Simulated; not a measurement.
# ClH2O2Sn: single point in a Gaussian basis from a Python script

Aim: a single point in a Gaussian basis, for ClH2O2Sn, run from a script. SMILES: [OH][Sn]([OH])[Cl].

Computed with an electronic-structure code, driven from Python. Level of theory: PBE/def2-SVPD.

### Step 1. The system

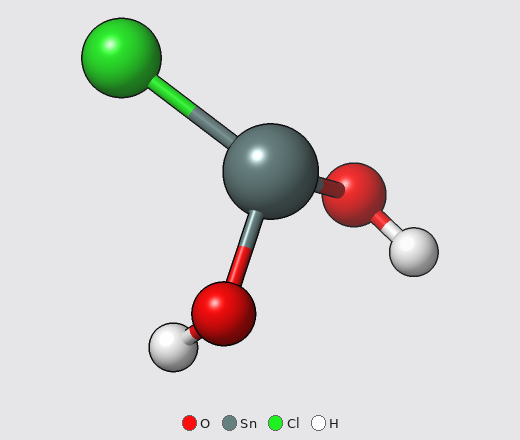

The starting structure, viewed from a chosen angle; oxygen red, tin teal, chlorine green, hydrogen white.

No structure file is read: the coordinates are typed or built in the script.

### Step 2. Script

The input, clh2o2sn.py:

```python
"""Electronic structure of the ClH2O2Sn molecule."""

import argparse

import dft as az

parser = argparse.ArgumentParser(description="Electronic structure of the ClH2O2Sn molecule.")
parser.add_argument("--basis-set", default="def2-SVPD", help="basis")
parser.add_argument("--functional", required=True, help="exchange-correlation functional")
args = parser.parse_args()

mol = (
    az.Crystal.molecule()
    .atom("O", (-0.3308, 1.4508, -0.6781))
    .atom("Sn", (0.3512, -0.3462, -0.6361))
    .atom("O", (0.8826, -0.7723, 1.2016))
    .atom("Cl", (-1.2269, -1.8573, -1.3305))
    .atom("H", (-1.1408, 1.4688, -0.0774))
    .atom("H", (1.5068, -0.0079, 1.4744))
)

job = mol.calculation().basis(gaussian=args.basis_set).functional(args.functional).spin("collinear", total=1)
outcome = job.run(threads=1, pin="off")
rep = outcome.report

print(f"E = {rep['free_energy_ev']:.6f} eV = {rep['free_energy_ev'] / 27.211386246:.7f} Ha")
print("converged:", rep["converged"], " doubts:", rep["published_state_doubts"] or "none")

state = rep["mean_field"]["state"]
print(f"mean field: {state['energy']['hartree']:.7f} Ha, <S^2> = {abs(state['spin_squared']):.4f}, stability: {state.get('stability', {}).get('kind')}")
```

### Step 3. The run

The run is started by

```sh
$ python clh2o2sn.py --functional pbe
```

What it wrote:

```text
E = -22465.866247 eV = -825.6053567 Ha
converged: True  doubts: none
mean field: -825.6053567 Ha, <S^2> = 0.7516, stability: minimum
```

Wall time 6.4 s (1 thread of Arm Neoverse V1, shared host); peak memory 0.24 GiB.

Lines on the test bed's own set-up are left out of the output.

A comment line of the script is reworded here; the code is as run.

### Step 4. Size and end state of the run

The report of the run holds:

```
             item         value
SCF cycles in all            19
         orbitals           121
total energy (eV)  -22465.86625
```

### Step 5. The command-line twin

The engine's input of that run, saved to a file, gives the whole log.

The input, input.yaml:

```yaml
crystal:
  periodic: [false, false, false]
  atoms:
    - { symbol: O, position_ang: [-0.3308, 1.4508, -0.6781] }
    - { symbol: Sn, position_ang: [0.3512, -0.3462, -0.6361] }
    - { symbol: O, position_ang: [0.8826, -0.7723, 1.2016] }
    - { symbol: Cl, position_ang: [-1.2269, -1.8573, -1.3305] }
    - { symbol: H, position_ang: [-1.1408, 1.4688, -0.0774] }
    - { symbol: H, position_ang: [1.5068, -0.0079, 1.4744] }
basis:
  gaussian: { orbitals: def2-SVPD }
hamiltonian:
  xc: pbe
magnetization:
  spin_polarized: true
  initial_magnetization: 1.0
```

The run is started by

```sh
$ dft run input.yaml --threads 1 --pin off --max-ram 4096MiB --backend cpu --events-out ev --progress --plain --runs-dir out
```

What it wrote:

```text
Warning: RAYON_NUM_THREADS=1 ignored (pool sized by the plan → 1); use --threads N
Engine: dft, aarch64-unknown-linux-gnu
Functional definition: PBE
  parameter kappa = 0.804
  parameter beta = 0.06672455060314922
  exchange = pbe_x(kappa = kappa, mu = beta*pi^2/3)
  correlation = pbe_c(beta = beta)
1127 factors; their error is unknown
mean field evaluation 1: about -22451.4165 eV, gradient 6.2e1 eV
mean field evaluation 2: about -22299.3070 eV, gradient 1.7e2 eV
mean field evaluation 4: about -22463.7953 eV, gradient 1.9e1 eV
mean field evaluation 8: about -22465.8924 eV, gradient 1.7e-1 eV
mean field evaluation 16: about -22465.8662 eV, gradient 6.4e-4 eV
mean field -22465.86619939 eV, -825.6053549164 hartree, gradient 5.1e-5 eV, S^2 0.751614; 0 other end points of the search recorded, 0 dependent functions left out
reference -22465.86624728 eV, -825.6053566764 hartree; 29, 28 occupied and 92, 93 virtual orbitals, 1127 factors
Total energy: -22465.86624728 eV, -825.6053566764 hartree
```

It took 6.1 s on 1 thread of Arm Neoverse V1, shared host; peak memory 0.18 GiB.

Script and command line differ by 0.000 meV in the energy.

### Step 6. Results

| quantity | value |
| --- | --- |
| total energy | -22465.8662 eV |
| <S²> of the mean field (pure state) | 0.752 (0.75) |

What this shows: The run converged in 19 cycles with 121 orbitals. The geometry is a force-field or estimated start, not a minimum of this method, and the basis set is short of its limit. def2 sets replace the cores of elements past krypton by effective core potentials. The species is open-shell (spin multiplicity 2).
